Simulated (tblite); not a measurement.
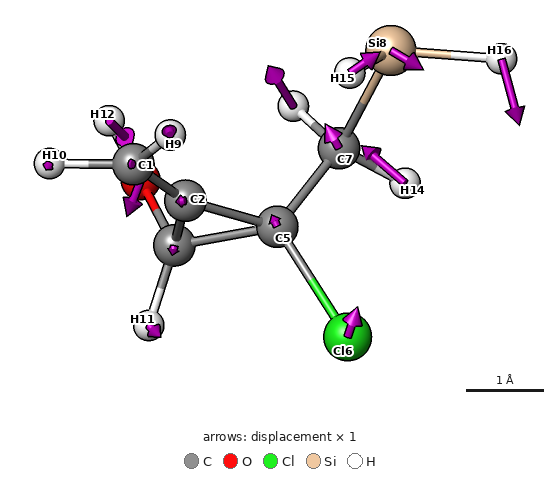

This is a relaxation of C5H8ClOSi (multiplicity 2). The starting structure is drawn; purple arrows show the displacements, at their true length. The two geometries are superimposed by the best rigid fit.

A ball-and-stick model, seen from a free direction.

All numbers below come from tblite, GFN2-xTB geometry optimisation, gas phase. 

Q: Atoms of which element are displaced furthest, and by how much?

A: Hydrogen: up to 0.93 Å, against 0.54 Å for oxygen.

Q: What did the optimiser do to the structure, and how much energy did it gain?

A: The largest move after the best rigid fit is that of an H atom, 0.93 Å. Largest moves by element: H 0.93 Å, O 0.54 Å, Si 0.53 Å, Cl 0.46 Å, C 0.39 Å. Some distances before and after: Cl–Si 3.803 → 3.210 Å, C–Si 1.871 → 1.907 Å, C–C 1.497 → 1.526 Å, H–O 0.992 → 0.963 Å. Among the angles between lasting bonds that change: C–C–C 114.4° → 122.7°, C–C–C 155.8° → 147.6°, C–C–O 116.6° → 123.8°. Among other motions, torsion angles change about C–O by about 50°, C–Si by about 40°, C–C by about 40°. After 100 geometry steps the energy has fallen by 43.2 kJ/mol.

Timing: the GFN2-xTB geometry optimisation behind this (16 atoms in its input) needed 0.85 s on one thread of Arm Neoverse V1, with a peak memory of 0.18 GiB. The host was shared with other jobs.
